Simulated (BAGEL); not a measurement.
# doublet ClH4NOSi+ at 3 levels

We compute a comparison of 3 runs (UHF/3-21G, ROHF/6-31G*, UHF/6-31G*) of doublet ClH4NOSi+. 

The results are computed with BAGEL 1.2.2.

## (1) The molecule

The species is ClH4NOSi+ (8 atoms), typed as a doublet with charge +1. As SMILES of the parent species, `N[SiH](O)Cl`. The coordinates come from a PBE0-D4/def2-TZVP relaxation. That shape belongs to the parent species and isn't relaxed for this state.

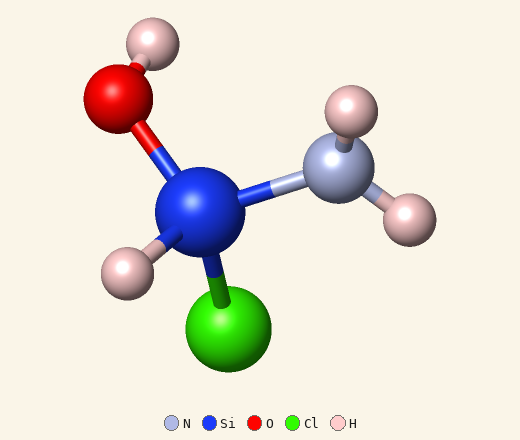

The structure, seen from a chosen angle (nitrogen light blue, silicon blue, oxygen red, chlorine green, hydrogen pink).

## (2) A single-point energy at UHF/3-21G (density fitting with qzvpp-jkfit) (run 1)

Input file input.json:

```json
{ "bagel" : [

{
  "title" : "molecule",
  "basis" : "3-21g",
  "df_basis" : "qzvpp-jkfit",
  "angstrom" : true,
  "geometry" : [
    { "atom" : "N", "xyz" : [      -0.749800,       0.885600,      -0.289000 ] },
    { "atom" : "Si", "xyz" : [       0.524400,      -0.226200,      -0.115300 ] },
    { "atom" : "O", "xyz" : [       0.551300,      -0.861300,       1.386900 ] },
    { "atom" : "Cl", "xyz" : [       0.173100,      -1.641600,      -1.566900 ] },
    { "atom" : "H", "xyz" : [      -1.217200,       0.998000,      -1.172700 ] },
    { "atom" : "H", "xyz" : [      -0.806900,       1.712400,       0.283000 ] },
    { "atom" : "H", "xyz" : [       1.896700,       0.277200,      -0.308600 ] },
    { "atom" : "H", "xyz" : [      -0.279500,      -1.201200,       1.726700 ] }
  ]
},

{
  "title" : "uhf",
  "charge" : 1,
  "nopen" : 1
},

{
  "title" : "print",
  "file" : "orbitals.molden",
  "orbitals" : true
}

]}
```

On the command line:

```sh
$ BAGEL_NUM_THREADS=1 BAGEL input.json > input.out
```

Output:

```text
* using 1 threads per process

  ===============================================================
  ===============================================================

  *** Geometry ***

  { "atom" : "N", "xyz" : [     -1.416917,      1.673541,     -0.546131 ] },
  { "atom" : "Si", "xyz" : [      0.990972,     -0.427456,     -0.217885 ] },
  { "atom" : "O", "xyz" : [      1.041806,     -1.627621,      2.620861 ] },
  { "atom" : "Cl", "xyz" : [      0.327112,     -3.102174,     -2.961012 ] },
  { "atom" : "H", "xyz" : [     -2.300175,      1.885947,     -2.216082 ] },
  { "atom" : "H", "xyz" : [     -1.524820,      3.235967,      0.534792 ] },
  { "atom" : "H", "xyz" : [      3.584244,      0.523832,     -0.583169 ] },
  { "atom" : "H", "xyz" : [     -0.528178,     -2.269939,      3.262990 ] },

  Number of auxiliary basis functions:      482

  Since a DF basis is specified, we compute 2- and 3-index integrals:
    o Being stored without compression. Storage requirement is 0.010 GB

  Number of basis functions:       52
  Number of electrons      :       50

    * METHOD: MOLECULE                             0.18

  *** Open-shell HF ***

  === Nuclear Repulsion ===
   228.7590917734

      * DIIS with orbital gradients will be used.

  === UHF iteration (3-21g) ===
      0       -875.19566109          0.04589632           0.08
      1       -875.33219839          0.02679931           0.08
      2       -875.36596492          0.01662611           0.08
      3       -875.38116230          0.00277386           0.08
      4       -875.38523697          0.00143016           0.08
      5       -875.38660976          0.00062085           0.08
      6       -875.38687646          0.00037476           0.08
      7       -875.38697957          0.00020950           0.08
      8       -875.38702954          0.00009405           0.08
      9       -875.38703659          0.00002620           0.08
     10       -875.38703707          0.00000864           0.08
     11       -875.38703730          0.00000328           0.08
     12       -875.38703736          0.00000184           0.08
     13       -875.38703738          0.00000126           0.08
     14       -875.38703739          0.00000077           0.08
     15       -875.38703739          0.00000042           0.08
     16       -875.38703739          0.00000024           0.08
     17       -875.38703739          0.00000011           0.08
     18       -875.38703739          0.00000005           0.08
     19       -875.38703739          0.00000003           0.08
     20       -875.38703739          0.00000001           0.08
     21       -875.38703739          0.00000000           0.08
    * SCF iteration converged.

    * S^2 (UHF) is 0.7592

    * Permanent dipole moment:
           (    1.824964,    -3.226547,    -0.531153) a.u.

    * METHOD: UHF                                  1.91

    * METHOD: PRINT                                0.01

  ===============================================================
```

Run time: 2.2 s. Hardware: 1 thread of Arm Neoverse V1, shared host.

## (3) A single-point energy at ROHF/6-31G(d) (density fitting with qzvpp-jkfit, spherical functions) (run 2)

input.json, as its differences from that of step 2:

```diff
@@ -4,5 +4,5 @@
   "title" : "molecule",
-  "basis" : "3-21g",
+  "basis" : "6-31gs.json",
   "df_basis" : "qzvpp-jkfit",
-  "angstrom" : true,
+  "angstrom" : "true",
   "geometry" : [
@@ -19,13 +19,5 @@
 
-{
-  "title" : "uhf",
-  "charge" : 1,
-  "nopen" : 1
-},
+{ "title" : "rohf", "charge" : 1, "nopen" : 1 },
 
-{
-  "title" : "print",
-  "file" : "orbitals.molden",
-  "orbitals" : true
-}
+{ "title" : "print", "file" : "orbitals.molden", "orbitals" : "true" }
```

The basis set 6-31G* is read from a file made from the Basis Set Exchange's data (not shown).

On the command line:

```sh
$ BAGEL_NUM_THREADS=1 BAGEL input.json > input.out
```

Output:

```text
* using 1 threads per process

  ===============================================================
  ===============================================================

  *** Geometry ***

  { "atom" : "N", "xyz" : [     -1.416917,      1.673541,     -0.546131 ] },
  { "atom" : "Si", "xyz" : [      0.990972,     -0.427456,     -0.217885 ] },
  { "atom" : "O", "xyz" : [      1.041806,     -1.627621,      2.620861 ] },
  { "atom" : "Cl", "xyz" : [      0.327112,     -3.102174,     -2.961012 ] },
  { "atom" : "H", "xyz" : [     -2.300175,      1.885947,     -2.216082 ] },
  { "atom" : "H", "xyz" : [     -1.524820,      3.235967,      0.534792 ] },
  { "atom" : "H", "xyz" : [      3.584244,      0.523832,     -0.583169 ] },
  { "atom" : "H", "xyz" : [     -0.528178,     -2.269939,      3.262990 ] },

  Number of auxiliary basis functions:      482

  Since a DF basis is specified, we compute 2- and 3-index integrals:
    o Being stored without compression. Storage requirement is 0.020 GB

  Number of basis functions:       72
  Number of electrons      :       50

    * METHOD: MOLECULE                             0.24

  *** Open-shell HF ***

  === Nuclear Repulsion ===
   228.7590917734

      * DIIS with orbital gradients will be used.

  === ROHF iteration (6-31gs.json) ===
      0       -879.50257099          0.04636901           0.12
      1       -879.67178033          0.03173062           0.12
      2       -879.73648839          0.01923786           0.12
      3       -879.78511026          0.00469032           0.12
      4       -879.79735773          0.00381410           0.12
      5       -879.81105707          0.00212280           0.12
      6       -879.81535483          0.00083759           0.12
      7       -879.81603513          0.00093082           0.12
      8       -879.81610005          0.00038761           0.12
      9       -879.81629308          0.00015612           0.12
     10       -879.81627740          0.00005058           0.12
     11       -879.81629328          0.00001990           0.12
     12       -879.81629522          0.00000836           0.12
     13       -879.81629601          0.00000325           0.12
     14       -879.81629569          0.00000107           0.12
     15       -879.81629533          0.00000063           0.12
     16       -879.81629532          0.00000027           0.12
     17       -879.81629533          0.00000010           0.12
     18       -879.81629534          0.00000005           0.12
     19       -879.81629534          0.00000002           0.12
     20       -879.81629534          0.00000001           0.11
    * SCF iteration converged.

    * S^2 (ROHF) is 0.7500

    * Permanent dipole moment:
           (    1.810168,    -2.933111,    -0.414483) a.u.

    * METHOD: ROHF                                 2.68

    * METHOD: PRINT                                0.01

  ===============================================================
```

It took 3.3 s on 1 thread of Arm Neoverse V1, shared host; peak memory 0.1 GiB.

## (4) A single-point energy at UHF/6-31G(d) (density fitting with qzvpp-jkfit, spherical functions) (run 3)

Input file job.json:

```json
{ "bagel": [

{
  "title": "molecule",
  "basis": "6-31gs.json",
  "df_basis": "qzvpp-jkfit",
  "angstrom": true,
  "geometry": [
    { "atom": "N", "xyz": [   -0.749800,    0.885600,   -0.289000 ] },
    { "atom": "Si", "xyz": [    0.524400,   -0.226200,   -0.115300 ] },
    { "atom": "O", "xyz": [    0.551300,   -0.861300,    1.386900 ] },
    { "atom": "Cl", "xyz": [    0.173100,   -1.641600,   -1.566900 ] },
    { "atom": "H", "xyz": [   -1.217200,    0.998000,   -1.172700 ] },
    { "atom": "H", "xyz": [   -0.806900,    1.712400,    0.283000 ] },
    { "atom": "H", "xyz": [    1.896700,    0.277200,   -0.308600 ] },
    { "atom": "H", "xyz": [   -0.279500,   -1.201200,    1.726700 ] }
  ]
},
{ "title": "uhf", "charge": 1, "nopen": 1 },
{ "title": "print", "file": "orbitals.molden", "orbitals": true }

]}
```

The basis set 6-31G* is read from a file made from the Basis Set Exchange's data (not shown).

On the command line:

```sh
$ BAGEL_NUM_THREADS=1 BAGEL job.json > job.out
```

Output:

```text
* using 1 threads per process

  ===============================================================
  ===============================================================

  *** Geometry ***

  { "atom" : "N", "xyz" : [     -1.416917,      1.673541,     -0.546131 ] },
  { "atom" : "Si", "xyz" : [      0.990972,     -0.427456,     -0.217885 ] },
  { "atom" : "O", "xyz" : [      1.041806,     -1.627621,      2.620861 ] },
  { "atom" : "Cl", "xyz" : [      0.327112,     -3.102174,     -2.961012 ] },
  { "atom" : "H", "xyz" : [     -2.300175,      1.885947,     -2.216082 ] },
  { "atom" : "H", "xyz" : [     -1.524820,      3.235967,      0.534792 ] },
  { "atom" : "H", "xyz" : [      3.584244,      0.523832,     -0.583169 ] },
  { "atom" : "H", "xyz" : [     -0.528178,     -2.269939,      3.262990 ] },

  Number of auxiliary basis functions:      482

  Since a DF basis is specified, we compute 2- and 3-index integrals:
    o Being stored without compression. Storage requirement is 0.020 GB

  Number of basis functions:       72
  Number of electrons      :       50

    * METHOD: MOLECULE                             0.24

  *** Open-shell HF ***

  === Nuclear Repulsion ===
   228.7590917734

      * DIIS with orbital gradients will be used.

  === UHF iteration (6-31gs.json) ===
      0       -879.50257099          0.04636901           0.13
      1       -879.68274202          0.03110448           0.12
      2       -879.75157237          0.01837242           0.12
      3       -879.79448139          0.00383843           0.12
      4       -879.80793618          0.00277767           0.12
      5       -879.81772305          0.00137192           0.12
      6       -879.81941792          0.00111892           0.12
      7       -879.82036071          0.00079307           0.12
      8       -879.82063660          0.00043262           0.12
      9       -879.82082289          0.00016100           0.12
[... 10 lines of this table left out ...]
     20       -879.82086177          0.00000004           0.12
     21       -879.82086177          0.00000003           0.12
     22       -879.82086177          0.00000001           0.12
     23       -879.82086177          0.00000001           0.12
    * SCF iteration converged.

    * S^2 (UHF) is 0.7598

    * Permanent dipole moment:
           (    1.797175,    -2.927135,    -0.415875) a.u.

    * METHOD: UHF                                  3.12

    * METHOD: PRINT                                0.01

  ===============================================================
```

Wall time 3.6 s (1 thread of Arm Neoverse V1, shared host); peak memory 0.1 GiB.

## (5) All runs side by side

```
run                                                                level  energy (Eh)   ⟨S²⟩  wall time
  1                         UHF/3-21G (density fitting with qzvpp-jkfit)  -875.387037  0.759      2.2 s
  2  ROHF/6-31G* (density fitting with qzvpp-jkfit, spherical functions)  -879.816295  0.750      3.3 s
  3   UHF/6-31G* (density fitting with qzvpp-jkfit, spherical functions)  -879.820862  0.760      3.6 s
```

## (6) Results

| quantity | value |
| --- | --- |
| run 3: total energy | -879.82086 Eh |
| run 3: ⟨S²⟩ | 0.760 |

**Reading.** All runs together took 9.1 s, the longest 3.6 s.
